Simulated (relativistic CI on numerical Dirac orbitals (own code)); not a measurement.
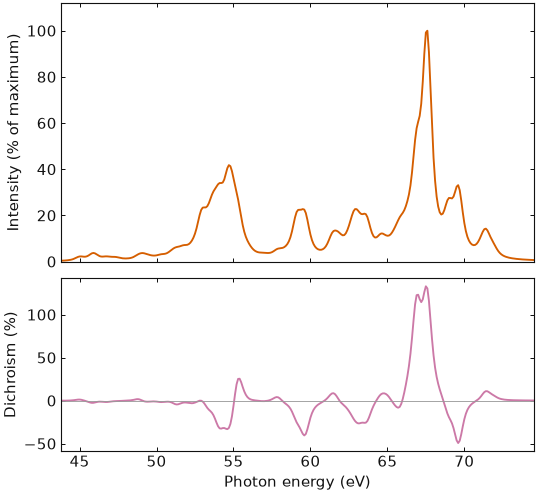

Computed core-level spectrum (absorption) of an ion of charge +7 in a field of Td symmetry with 10Dq = −29,000 cm⁻¹. Multiplet model: relativistic Dirac–Coulomb–Breit theory, one configuration a step, Slater integrals scaled by 0.8, 300 K, Voigt broadening (Lorentzian 0.6 eV, Gaussian 0.3 eV full widths), computed with a radial Dirac CI code. Dichroism is for the ground state at zero temperature, magnetised by an exchange field of 10 meV on Sz.

Which element and which edge or line is it?

O₂,₃ X-ray absorption of Os⁷⁺ (osmium, Z = 76), initial configuration [Xe] 4f¹⁴ 5d. The main maxima lie at 54.7 eV (42), 59.5 eV (23), 61.6 eV (14), 62.9 eV (23), 64.6 eV (12), 67.6 eV (100), 69.6 eV (33) and 71.4 eV (14), heights in % of the largest; the centroid is at 62.3 eV. The ground state has S = 0.50. The circular dichroism (Δm = −1 less Δm = +1) is largest at 67.5 eV, 133 % of the isotropic maximum. The magnetised ground state has ⟨Lz⟩ = 0.72 and ⟨Sz⟩ = −0.48.

Known limits: free-ion energies, so absolute edge positions are off by a few eV from solids; core and valence shell share one n, so the strongest features autoionise and are far broader and can lie several eV off in experiment.
